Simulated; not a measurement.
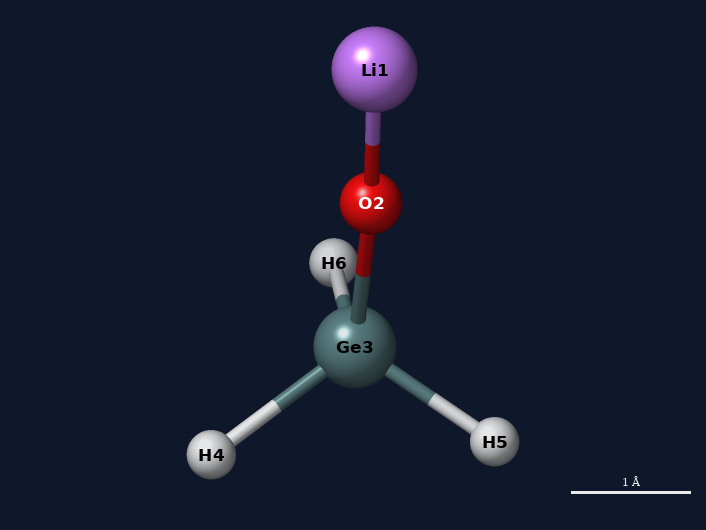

Source: calculation with the program.

The view is orthographic, and the bar gives the scale. Geometry: atoms displaced at random (about 0.05 Å) from a stationary point of GFN2-xTB.

Write Cartesian coordinates in Å in the frame of the picture: x to the right, y up, z towards the viewer, origin at the mean of the atomic positions.

```xyz
6
GeH3LiO
Li   0.15   1.92   1.92
O    0.12   0.79   0.84
Ge  -0.01  -0.43  -0.44
H   -1.23  -1.34  -0.19
H    1.17  -1.23  -0.31
H   -0.19   0.28  -1.82
```

The CCSD(T)/def2-TZVPP run behind this (6 atoms in its input) needed 47 s (wall time) on 4 threads (processor not recorded). The program was a development build.
